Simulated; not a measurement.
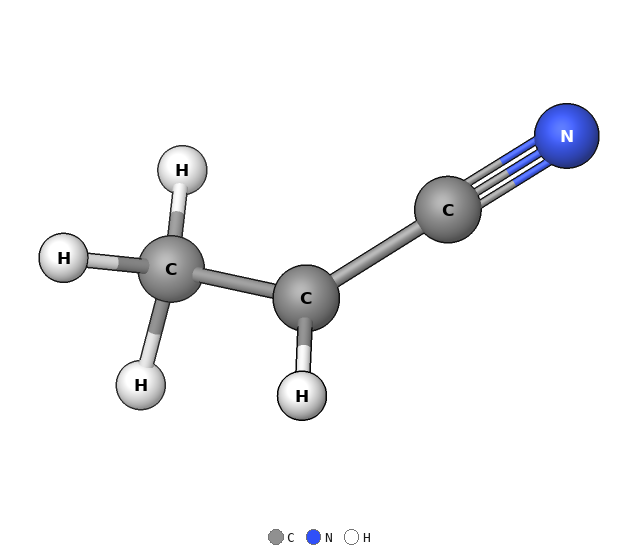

The picture shows a molecular structure as a ball-and-stick model. Double and triple bonds are drawn as two and three sticks.

Charge +1, singlet. Computed geometry: PBE0-D4/def2-TZVP optimisation. No frequency run is at hand to confirm it as a minimum.

Description:

It has 8 atoms: 3 carbon, 4 hydrogen and 1 nitrogen (C3H4N(+)). Its SMILES string is `C[CH+]C#N`. It has no ring. Among its groups: nitrile. The point group is Cs. Coordination: 1 C tetrahedral; 1 C trigonal planar; 1 C linear.

Run time: the PBE0-D4/def2-TZVP relaxation behind this (8 atoms in its input) took 66 s (wall time) on 2 threads of Arm Neoverse V1. The host was shared, and the program was a development build.
